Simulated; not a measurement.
The coordinates of a crystal:

```
Gd
1.0
     3.65157    0.00000    0.00000
    -1.82578    3.16235    0.00000
     0.00000    0.00000   23.77927
Gd
4
Cartesian
  0.0000 2.1082 7.5968
  1.8258 1.0541 10.3987
  0.0000 2.1082 13.3806
  1.8258 1.0541 16.1825
```

Q: Interpret the file: composition, symmetry and coordination.

A: The element is gadolinium. The cell holds four atoms. Gd takes two kinds of site: 2d with nine Gd at 3.51 to 3.65 Å; 2d with twelve Gd in an anticuboctahedral arrangement at 3.51 to 3.65 Å. The contacts within bonding distance build Gd layers parallel to (001).

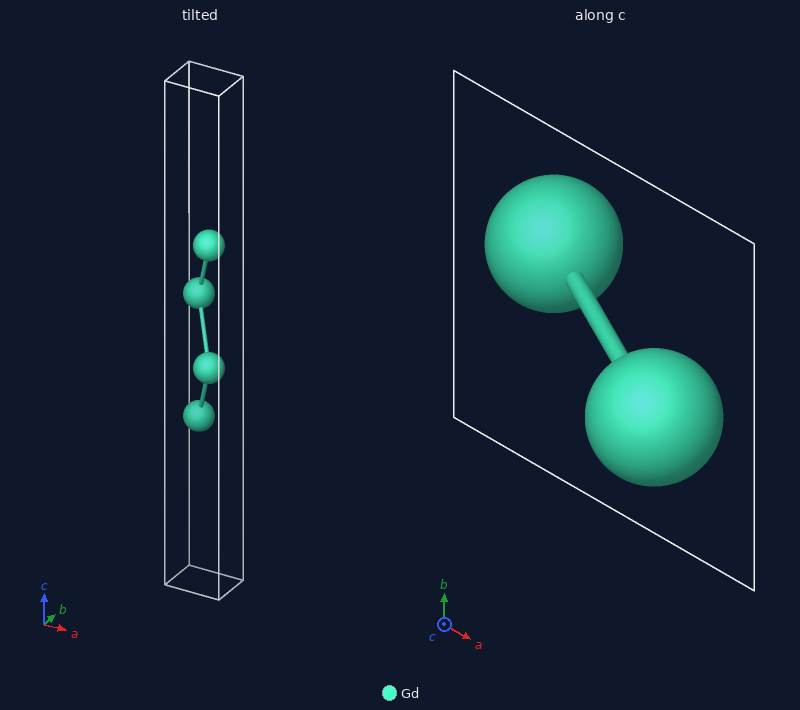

The figure gives a ball-and-stick picture of the atoms, viewed slightly off an axis and along the c axis. The parallelepiped is the simulation cell. Colours: gadolinium teal.

Its origin is the standard structure of this element; a slab was cut from it. Earlier steps of the study may have refined or changed the cell and positions. It went into a calculation with the program.

A run of the PBE+U single point behind this (4 atoms in its input) needed 55 s (wall time) on 2 threads of Intel Xeon Platinum 8559C (Emerald Rapids), with a peak memory of 1.5 GiB. The host was shared, so the time is rough. The program was a development build.
